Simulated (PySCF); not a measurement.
```yaml
atoms:
  - { symbol: C, position_ang: [2.8355, 0.8763, 0.7377] }
  - { symbol: N, position_ang: [1.8204, 0.1664, 0.8860] }
  - { symbol: Si, position_ang: [1.0826, -1.1232, 0.0141] }
  - { symbol: F, position_ang: [1.7179, -1.4701, -1.4211] }
  - { symbol: O, position_ang: [-0.4032, -0.7019, -0.4234] }
  - { symbol: C, position_ang: [-1.4555, -0.1741, 0.3387] }
  - { symbol: C, position_ang: [-2.4188, 0.5656, -0.5767] }
  - { symbol: H, position_ang: [3.5381, 0.7909, -0.0958] }
  - { symbol: H, position_ang: [3.0595, 1.6423, 1.4777] }
  - { symbol: H, position_ang: [1.1967, -2.3035, 0.8458] }
  - { symbol: H, position_ang: [-1.9667, -1.0014, 0.8458] }
  - { symbol: H, position_ang: [-1.0585, 0.5036, 1.1017] }
  - { symbol: H, position_ang: [-3.2374, 0.9822, 0.0035] }
  - { symbol: H, position_ang: [-1.8958, 1.3699, -1.0874] }
  - { symbol: H, position_ang: [-2.8190, -0.1150, -1.3232] }
```

Geometry: GFN2-xTB.

Computed with PySCF 2.14.0, PBE0/pcSseg-1, SCF density, gas phase, non-relativistic.

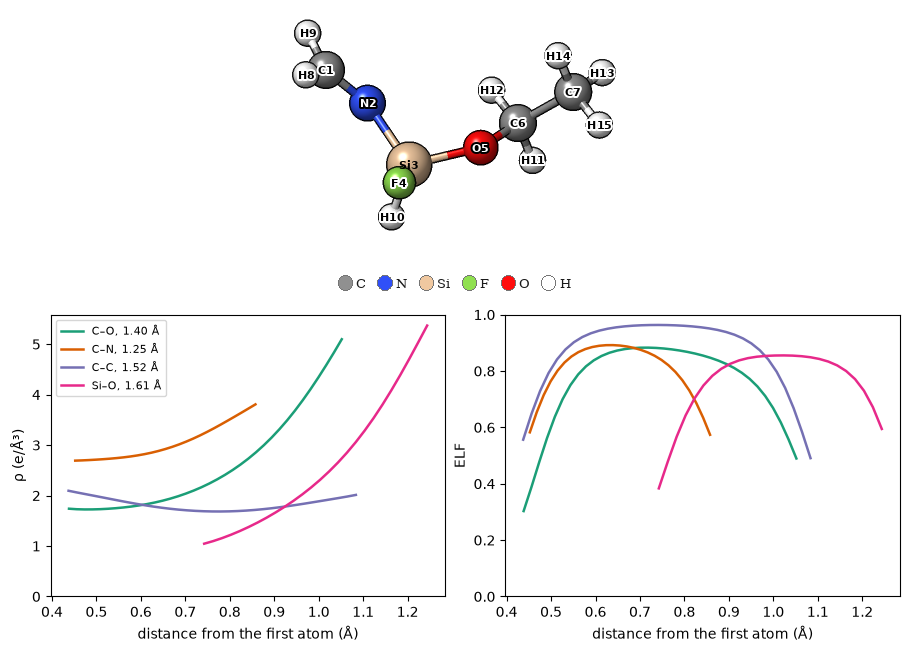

C₃H₈FNOSi. Total electron density and ELF along straight lines between neighbouring atoms. The curves leave out the atomic cores. The structure is drawn too.

### What kind of bonding do the profiles show?

C–O (1.40 Å): ρ at the midpoint is about 2 e/Å³, with its minimum of 1.7 e/Å³ about 0.5 Å from C; the ELF peaks at about 0.90 between the atoms (a shared but strongly polarised pair).
C–N (1.25 Å): the density is about 2.8 e/Å³ at the midpoint; the ELF peaks at about 0.90 between the atoms; a short, multiple covalent bond.
C–C (1.52 Å): ρ at the midpoint is about 1.7 e/Å³; the ELF peaks at about 0.95 between the atoms (localised, covalent bonding).
Si–O (1.61 Å): ρ at the midpoint is about 1.2 e/Å³; the ELF peaks at about 0.85 between the atoms; a short, strongly polar bond.

Cost: the PBE0/pcSseg-1 NMR shielding run behind this (15 atoms in its input) needed 50 s on one thread of Arm Neoverse N1, with a peak memory of 0.77 GiB. The host was shared, so the time is rough.
